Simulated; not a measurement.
**Molecular dynamics, with input and output: C₂H₁₁NSi (part 1 of 3)**

- system: C₂H₁₁NSi
- method: UKS B3LYP/6-31G

It belongs to a series of runs on one base structure; here: dynamics from the highest image of the converged band. Figures and captions count atoms from 1; the log counts them from 0 in places.

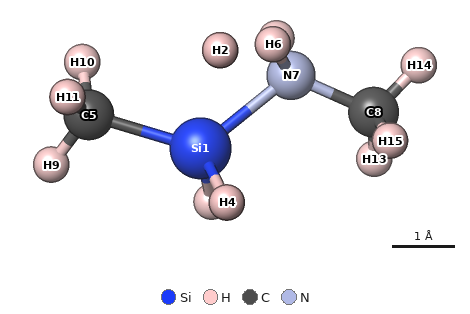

*The structure as given in the input (ball-and-stick view, seen at a tilt; atoms are numbered from 1 in the order of the input).*

Bond lengths as drawn: C–H 1.09 to 1.10 Å, C–N 1.49 Å, C–Si 1.91 Å, H–N 1.02 to 1.17 Å, H–Si 1.50 to 1.53 Å and N–Si 1.96 Å.

## Input file
```yaml
crystal:
  periodic: [false, false, false]
  atoms:
    - { symbol: Si, position_ang: [-0.619851, -0.461328, 0.382235] }
    - { symbol: H, position_ang: [0.657768, 0.76064, 1.612866] }
    - { symbol: H, position_ang: [-1.184647, -1.128363, -0.87681] }
    - { symbol: H, position_ang: [-0.080431, -1.603491, 1.183047] }
    - { symbol: C, position_ang: [-2.102128, 0.528393, 1.080623] }
    - { symbol: H, position_ang: [1.120835, 0.786371, 0.477449] }
    - { symbol: "N", position_ang: [0.854944, 0.39578, -0.590348] }
    - { symbol: C, position_ang: [1.815639, -0.488913, -1.304632] }
    - { symbol: H, position_ang: [-3.031961, -0.03026, 0.921176] }
    - { symbol: H, position_ang: [-2.191138, 1.492462, 0.567372] }
    - { symbol: H, position_ang: [-1.950817, 0.725899, 2.143171] }
    - { symbol: H, position_ang: [0.527027, 1.167094, -1.179652] }
    - { symbol: H, position_ang: [1.307741, -1.08743, -2.066857] }
    - { symbol: H, position_ang: [2.604305, 0.103234, -1.77692] }
    - { symbol: H, position_ang: [2.272614, -1.159986, -0.572619] }
magnetization:
  spin_polarized: true
basis:
  gaussian: { orbitals: "6-31G" }
hamiltonian:
  xc: b3lyp
md:
  timestep: 0.5
  n_steps: 200
  ensemble: nve
  temperature: 300.0
  initial_velocities: maxwell_boltzmann
  seed: 9050
```

Machine: 2 threads of Arm Neoverse V2, 24 GiB of memory available, shared host.

Launch command:
```bash
dft run input.yaml --threads 2 --pin off --max-ram 3072MiB --backend cpu --events-out ev --progress --plain --runs-dir out
```

## Log
```
Engine: dft, aarch64-unknown-linux-gnu
Functional definition: B3LYP
  parameter a0 = 0.2
  parameter ax = 0.72
  parameter ac = 0.81
  exchange = (1 - a0 - ax)*slater_x + ax*b88_x + a0*exact_x
  correlation = (1 - ac)*vwn_rpa_c + ac*lyp_c
944 factors; integrals over basis functions are off by at most 4.5e-4 eV
mean field evaluation 1: about -11609.8503 eV, gradient 4.0e1 eV
mean field evaluation 2: about -11604.2744 eV, gradient 5.1e1 eV
mean field evaluation 4: about -11617.2613 eV, gradient 2.3e0 eV
mean field evaluation 8: about -11617.2746 eV, gradient 1.1e-1 eV
mean field -11617.27466600 eV, -426.9269695038 hartree, gradient 7.1e-5 eV, S^2 0.000000; 0 other end points of the search recorded, 0 dependent functions left out
the calculation of the forces begins
reference -11617.27489445 eV, -426.9269778994 hartree; 22, 22 occupied and 40, 40 virtual orbitals, 944 factors
md step     0: t =     0.00 fs  T =   300.0 K  F+E_penalty+E_count = -11617.27466600 eV  E_kin = 0.504114 eV  conserved = -11616.77055200 eV  (25 SCF iters)
these checks for a lower state are left out or cut short: starts, cluster_reference, orbital_swaps, neighbouring_geometries, increment
944 factors; integrals over basis functions are off by at most 4.5e-4 eV
mean field evaluation 16: about -11617.2715 eV, gradient 3.6e-3 eV
mean field -11617.26005475 eV, -426.9264325503 hartree, gradient 2.5e-5 eV, S^2 0.000000; 0 other end points of the search recorded, 0 dependent functions left out
the calculation of the forces begins
reference -11617.26028341 eV, -426.9264409534 hartree; 22, 22 occupied and 40, 40 virtual orbitals, 944 factors
md step     1: t =     0.50 fs  T =   291.5 K  F+E_penalty+E_count = -11617.26005475 eV  E_kin = 0.489765 eV  conserved = -11616.77028927 eV  (26 SCF iters)
[... from here on the SCF iterations and repeated set-up lines of each step are left out, up to the last step ...]
md step     2: t =     1.00 fs  T =   268.3 K  F+E_penalty+E_count = -11617.22043192 eV  E_kin = 0.450778 eV  conserved = -11616.76965345 eV  (26 SCF iters)
md step     3: t =     1.50 fs  T =   236.2 K  F+E_penalty+E_count = -11617.16569030 eV  E_kin = 0.396855 eV  conserved = -11616.76883481 eV  (26 SCF iters)
md step     4: t =     2.00 fs  T =   202.7 K  F+E_penalty+E_count = -11617.10862848 eV  E_kin = 0.340560 eV  conserved = -11616.76806816 eV  (26 SCF iters)
md step     5: t =     2.50 fs  T =   174.8 K  F+E_penalty+E_count = -11617.06125496 eV  E_kin = 0.293691 eV  conserved = -11616.76756405 eV  (27 SCF iters)
md step     6: t =     3.00 fs  T =   157.1 K  F+E_penalty+E_count = -11617.03149961 eV  E_kin = 0.264066 eV  conserved = -11616.76743385 eV  (26 SCF iters)
md step     7: t =     3.50 fs  T =   151.0 K  F+E_penalty+E_count = -11617.02145634 eV  E_kin = 0.253801 eV  conserved = -11616.76765504 eV  (26 SCF iters)
md step     8: t =     4.00 fs  T =   154.5 K  F+E_penalty+E_count = -11617.02769998 eV  E_kin = 0.259604 eV  conserved = -11616.76809606 eV  (26 SCF iters)
md step     9: t =     4.50 fs  T =   163.5 K  F+E_penalty+E_count = -11617.04331330 eV  E_kin = 0.274732 eV  conserved = -11616.76858169 eV  (26 SCF iters)
md step    10: t =     5.00 fs  T =   173.6 K  F+E_penalty+E_count = -11617.06065556 eV  E_kin = 0.291705 eV  conserved = -11616.76895007 eV  (26 SCF iters)
md step    11: t =     5.50 fs  T =   181.4 K  F+E_penalty+E_count = -11617.07397678 eV  E_kin = 0.304897 eV  conserved = -11616.76907983 eV  (26 SCF iters)
md step    12: t =     6.00 fs  T =   186.0 K  F+E_penalty+E_count = -11617.08139314 eV  E_kin = 0.312491 eV  conserved = -11616.76890225 eV  (26 SCF iters)
md step    13: t =     6.50 fs  T =   189.0 K  F+E_penalty+E_count = -11617.08595465 eV  E_kin = 0.317527 eV  conserved = -11616.76842738 eV  (27 SCF iters)
md step    14: t =     7.00 fs  T =   195.0 K  F+E_penalty+E_count = -11617.09539562 eV  E_kin = 0.327614 eV  conserved = -11616.76778207 eV  (25 SCF iters)
md step    15: t =     7.50 fs  T =   210.0 K  F+E_penalty+E_count = -11617.12006356 eV  E_kin = 0.352847 eV  conserved = -11616.76721702 eV  (25 SCF iters)
md step    16: t =     8.00 fs  T =   239.2 K  F+E_penalty+E_count = -11617.16901990 eV  E_kin = 0.401976 eV  conserved = -11616.76704368 eV  (25 SCF iters)
md step    17: t =     8.50 fs  T =   284.4 K  F+E_penalty+E_count = -11617.24536867 eV  E_kin = 0.477857 eV  conserved = -11616.76751142 eV  (25 SCF iters)
md step    18: t =     9.00 fs  T =   341.6 K  F+E_penalty+E_count = -11617.34267251 eV  E_kin = 0.573965 eV  conserved = -11616.76870801 eV  (25 SCF iters)
md step    19: t =     9.50 fs  T =   400.8 K  F+E_penalty+E_count = -11617.44398229 eV  E_kin = 0.673460 eV  conserved = -11616.77052211 eV  (27 SCF iters)
md step    20: t =    10.00 fs  T =   447.3 K  F+E_penalty+E_count = -11617.52420489 eV  E_kin = 0.751666 eV  conserved = -11616.77253887 eV  (25 SCF iters)
md step    21: t =    10.50 fs  T =   466.4 K  F+E_penalty+E_count = -11617.55746680 eV  E_kin = 0.783750 eV  conserved = -11616.77371720 eV  (26 SCF iters)
md step    22: t =    11.00 fs  T =   452.8 K  F+E_penalty+E_count = -11617.53333966 eV  E_kin = 0.760947 eV  conserved = -11616.77239242 eV  (25 SCF iters)
md step    23: t =    11.50 fs  T =   423.1 K  F+E_penalty+E_count = -11617.47910949 eV  E_kin = 0.710888 eV  conserved = -11616.76822128 eV  (25 SCF iters)
md step    24: t =    12.00 fs  T =   413.0 K  F+E_penalty+E_count = -11617.45902546 eV  E_kin = 0.694054 eV  conserved = -11616.76497196 eV  (24 SCF iters)
md step    25: t =    12.50 fs  T =   448.1 K  F+E_penalty+E_count = -11617.51965106 eV  E_kin = 0.753032 eV  conserved = -11616.76661878 eV  (25 SCF iters)
md step    26: t =    13.00 fs  T =   516.2 K  F+E_penalty+E_count = -11617.63803612 eV  E_kin = 0.867399 eV  conserved = -11616.77063684 eV  (27 SCF iters)
md step    27: t =    13.50 fs  T =   584.2 K  F+E_penalty+E_count = -11617.75436054 eV  E_kin = 0.981697 eV  conserved = -11616.77266387 eV  (26 SCF iters)
md step    28: t =    14.00 fs  T =   631.3 K  F+E_penalty+E_count = -11617.83301438 eV  E_kin = 1.060750 eV  conserved = -11616.77226480 eV  (25 SCF iters)
md step    29: t =    14.50 fs  T =   656.6 K  F+E_penalty+E_count = -11617.87424453 eV  E_kin = 1.103262 eV  conserved = -11616.77098232 eV  (26 SCF iters)
md step    30: t =    15.00 fs  T =   669.2 K  F+E_penalty+E_count = -11617.89432802 eV  E_kin = 1.124501 eV  conserved = -11616.76982692 eV  (26 SCF iters)
md step    31: t =    15.50 fs  T =   678.9 K  F+E_penalty+E_count = -11617.90989929 eV  E_kin = 1.140872 eV  conserved = -11616.76902737 eV  (27 SCF iters)
md step    32: t =    16.00 fs  T =   693.1 K  F+E_penalty+E_count = -11617.93324552 eV  E_kin = 1.164745 eV  conserved = -11616.76850051 eV  (26 SCF iters)
md step    33: t =    16.50 fs  T =   716.9 K  F+E_penalty+E_count = -11617.97276502 eV  E_kin = 1.204588 eV  conserved = -11616.76817692 eV  (26 SCF iters)
md step    34: t =    17.00 fs  T =   753.1 K  F+E_penalty+E_count = -11618.03363431 eV  E_kin = 1.265485 eV  conserved = -11616.76814960 eV  (25 SCF iters)
md step    35: t =    17.50 fs  T =   801.9 K  F+E_penalty+E_count = -11618.11626415 eV  E_kin = 1.347528 eV  conserved = -11616.76873604 eV  (25 SCF iters)
md step    36: t =    18.00 fs  T =   857.7 K  F+E_penalty+E_count = -11618.21173364 eV  E_kin = 1.441343 eV  conserved = -11616.77039049 eV  (25 SCF iters)
md step    37: t =    18.50 fs  T =   906.3 K  F+E_penalty+E_count = -11618.29614665 eV  E_kin = 1.522992 eV  conserved = -11616.77315466 eV  (25 SCF iters)
md step    38: t =    19.00 fs  T =   926.9 K  F+E_penalty+E_count = -11618.33295077 eV  E_kin = 1.557586 eV  conserved = -11616.77536482 eV  (25 SCF iters)
md step    39: t =    19.50 fs  T =   909.3 K  F+E_penalty+E_count = -11618.30104942 eV  E_kin = 1.527938 eV  conserved = -11616.77311121 eV  (24 SCF iters)
md step    40: t =    20.00 fs  T =   881.8 K  F+E_penalty+E_count = -11618.24766451 eV  E_kin = 1.481813 eV  conserved = -11616.76585129 eV  (25 SCF iters)
md step    41: t =    20.50 fs  T =   902.9 K  F+E_penalty+E_count = -11618.28081449 eV  E_kin = 1.517230 eV  conserved = -11616.76358458 eV  (27 SCF iters)
md step    42: t =    21.00 fs  T =   987.4 K  F+E_penalty+E_count = -11618.43039059 eV  E_kin = 1.659263 eV  conserved = -11616.77112737 eV  (25 SCF iters)
md step    43: t =    21.50 fs  T =  1077.7 K  F+E_penalty+E_count = -11618.58853935 eV  E_kin = 1.811006 eV  conserved = -11616.77753328 eV  (25 SCF iters)
md step    44: t =    22.00 fs  T =  1115.7 K  F+E_penalty+E_count = -11618.65197519 eV  E_kin = 1.874791 eV  conserved = -11616.77718443 eV  (25 SCF iters)
md step    45: t =    22.50 fs  T =  1094.2 K  F+E_penalty+E_count = -11618.61202892 eV  E_kin = 1.838594 eV  conserved = -11616.77343487 eV  (25 SCF iters)
md step    46: t =    23.00 fs  T =  1040.3 K  F+E_penalty+E_count = -11618.51773210 eV  E_kin = 1.748049 eV  conserved = -11616.76968312 eV  (26 SCF iters)
md step    47: t =    23.50 fs  T =   986.3 K  F+E_penalty+E_count = -11618.42456236 eV  E_kin = 1.657434 eV  conserved = -11616.76712878 eV  (25 SCF iters)
md step    48: t =    24.00 fs  T =   956.0 K  F+E_penalty+E_count = -11618.37232002 eV  E_kin = 1.606419 eV  conserved = -11616.76590108 eV  (27 SCF iters)
md step    49: t =    24.50 fs  T =   960.9 K  F+E_penalty+E_count = -11618.38065485 eV  E_kin = 1.614759 eV  conserved = -11616.76589560 eV  (26 SCF iters)
md step    50: t =    25.00 fs  T =  1001.3 K  F+E_penalty+E_count = -11618.44965576 eV  E_kin = 1.682587 eV  conserved = -11616.76706857 eV  (26 SCF iters)
md step    51: t =    25.50 fs  T =  1065.8 K  F+E_penalty+E_count = -11618.56046946 eV  E_kin = 1.790984 eV  conserved = -11616.76948573 eV  (26 SCF iters)
md step    52: t =    26.00 fs  T =  1131.9 K  F+E_penalty+E_count = -11618.67519804 eV  E_kin = 1.902094 eV  conserved = -11616.77310387 eV  (26 SCF iters)
md step    53: t =    26.50 fs  T =  1168.3 K  F+E_penalty+E_count = -11618.74008154 eV  E_kin = 1.963177 eV  conserved = -11616.77690499 eV  (25 SCF iters)
md step    54: t =    27.00 fs  T =  1147.2 K  F+E_penalty+E_count = -11618.70519228 eV  E_kin = 1.927665 eV  conserved = -11616.77752729 eV  (25 SCF iters)
md step    55: t =    27.50 fs  T =  1074.0 K  F+E_penalty+E_count = -11618.57587344 eV  E_kin = 1.804749 eV  conserved = -11616.77112427 eV  (24 SCF iters)
md step    56: t =    28.00 fs  T =  1007.8 K  F+E_penalty+E_count = -11618.45653801 eV  E_kin = 1.693553 eV  conserved = -11616.76298471 eV  (24 SCF iters)
md step    57: t =    28.50 fs  T =  1010.5 K  F+E_penalty+E_count = -11618.46327413 eV  E_kin = 1.698078 eV  conserved = -11616.76519574 eV  (27 SCF iters)
md step    58: t =    29.00 fs  T =  1067.5 K  F+E_penalty+E_count = -11618.56694824 eV  E_kin = 1.793753 eV  conserved = -11616.77319551 eV  (25 SCF iters)
md step    59: t =    29.50 fs  T =  1115.1 K  F+E_penalty+E_count = -11618.64961993 eV  E_kin = 1.873757 eV  conserved = -11616.77586342 eV  (26 SCF iters)
md step    60: t =    30.00 fs  T =  1121.4 K  F+E_penalty+E_count = -11618.65791177 eV  E_kin = 1.884335 eV  conserved = -11616.77357673 eV  (25 SCF iters)
md step    61: t =    30.50 fs  T =  1097.2 K  F+E_penalty+E_count = -11618.61433395 eV  E_kin = 1.843747 eV  conserved = -11616.77058723 eV  (26 SCF iters)
md step    62: t =    31.00 fs  T =  1065.9 K  F+E_penalty+E_count = -11618.55978765 eV  E_kin = 1.791065 eV  conserved = -11616.76872224 eV  (26 SCF iters)
md step    63: t =    31.50 fs  T =  1044.1 K  F+E_penalty+E_count = -11618.52242507 eV  E_kin = 1.754468 eV  conserved = -11616.76795695 eV  (28 SCF iters)
md step    64: t =    32.00 fs  T =  1039.5 K  F+E_penalty+E_count = -11618.51457154 eV  E_kin = 1.746707 eV  conserved = -11616.76786440 eV  (26 SCF iters)
md step    65: t =    32.50 fs  T =  1053.0 K  F+E_penalty+E_count = -11618.53769838 eV  E_kin = 1.769429 eV  conserved = -11616.76826949 eV  (26 SCF iters)
md step    66: t =    33.00 fs  T =  1080.4 K  F+E_penalty+E_count = -11618.58481325 eV  E_kin = 1.815446 eV  conserved = -11616.76936729 eV  (26 SCF iters)
md step    67: t =    33.50 fs  T =  1110.8 K  F+E_penalty+E_count = -11618.63805285 eV  E_kin = 1.866533 eV  conserved = -11616.77152002 eV  (26 SCF iters)
md step    68: t =    34.00 fs  T =  1125.0 K  F+E_penalty+E_count = -11618.66497729 eV  E_kin = 1.890441 eV  conserved = -11616.77453590 eV  (26 SCF iters)
md step    69: t =    34.50 fs  T =  1100.3 K  F+E_penalty+E_count = -11618.62515404 eV  E_kin = 1.848939 eV  conserved = -11616.77621484 eV  (25 SCF iters)
md step    70: t =    35.00 fs  T =  1032.0 K  F+E_penalty+E_count = -11618.50644323 eV  E_kin = 1.734188 eV  conserved = -11616.77225539 eV  (25 SCF iters)
md step    71: t =    35.50 fs  T =   962.4 K  F+E_penalty+E_count = -11618.38098471 eV  E_kin = 1.617263 eV  conserved = -11616.76372140 eV  (26 SCF iters)
md step    72: t =    36.00 fs  T =   958.3 K  F+E_penalty+E_count = -11618.37311677 eV  E_kin = 1.610304 eV  conserved = -11616.76281228 eV  (24 SCF iters)
md step    73: t =    36.50 fs  T =  1025.4 K  F+E_penalty+E_count = -11618.49465758 eV  E_kin = 1.723012 eV  conserved = -11616.77164559 eV  (26 SCF iters)
md step    74: t =    37.00 fs  T =  1095.9 K  F+E_penalty+E_count = -11618.61896540 eV  E_kin = 1.841525 eV  conserved = -11616.77744025 eV  (26 SCF iters)
md step    75: t =    37.50 fs  T =  1114.4 K  F+E_penalty+E_count = -11618.64904713 eV  E_kin = 1.872612 eV  conserved = -11616.77643471 eV  (26 SCF iters)
md step    76: t =    38.00 fs  T =  1079.1 K  F+E_penalty+E_count = -11618.58603885 eV  E_kin = 1.813267 eV  conserved = -11616.77277230 eV  (26 SCF iters)
md step    77: t =    38.50 fs  T =  1017.5 K  F+E_penalty+E_count = -11618.47913424 eV  E_kin = 1.709715 eV  conserved = -11616.76941886 eV  (27 SCF iters)
md step    78: t =    39.00 fs  T =   959.2 K  F+E_penalty+E_count = -11618.37895763 eV  E_kin = 1.611827 eV  conserved = -11616.76713069 eV  (27 SCF iters)
md step    79: t =    39.50 fs  T =   926.0 K  F+E_penalty+E_count = -11618.32187338 eV  E_kin = 1.555974 eV  conserved = -11616.76589955 eV  (27 SCF iters)
md step    80: t =    40.00 fs  T =   929.5 K  F+E_penalty+E_count = -11618.32773492 eV  E_kin = 1.561979 eV  conserved = -11616.76575579 eV  (28 SCF iters)
md step    81: t =    40.50 fs  T =   971.0 K  F+E_penalty+E_count = -11618.39862169 eV  E_kin = 1.631692 eV  conserved = -11616.76692964 eV  (27 SCF iters)
md step    82: t =    41.00 fs  T =  1039.0 K  F+E_penalty+E_count = -11618.51555095 eV  E_kin = 1.745857 eV  conserved = -11616.76969426 eV  (26 SCF iters)
md step    83: t =    41.50 fs  T =  1108.0 K  F+E_penalty+E_count = -11618.63573801 eV  E_kin = 1.861897 eV  conserved = -11616.77384110 eV  (26 SCF iters)
md step    84: t =    42.00 fs  T =  1143.5 K  F+E_penalty+E_count = -11618.69904048 eV  E_kin = 1.921542 eV  conserved = -11616.77749832 eV  (26 SCF iters)
md step    85: t =    42.50 fs  T =  1121.3 K  F+E_penalty+E_count = -11618.66046587 eV  E_kin = 1.884203 eV  conserved = -11616.77626246 eV  (27 SCF iters)
md step    86: t =    43.00 fs  T =  1062.1 K  F+E_penalty+E_count = -11618.55280638 eV  E_kin = 1.784673 eV  conserved = -11616.76813289 eV  (26 SCF iters)
md step    87: t =    43.50 fs  T =  1033.1 K  F+E_penalty+E_count = -11618.49908870 eV  E_kin = 1.736033 eV  conserved = -11616.76305529 eV  (26 SCF iters)
md step    88: t =    44.00 fs  T =  1071.6 K  F+E_penalty+E_count = -11618.56981834 eV  E_kin = 1.800625 eV  conserved = -11616.76919357 eV  (26 SCF iters)
```

The B3LYP/6-31G dynamics run behind this (15 atoms in its input) took 7 min of wall time on 2 threads of Arm Neoverse V2. The machine was shared with other jobs. The program was a development build.
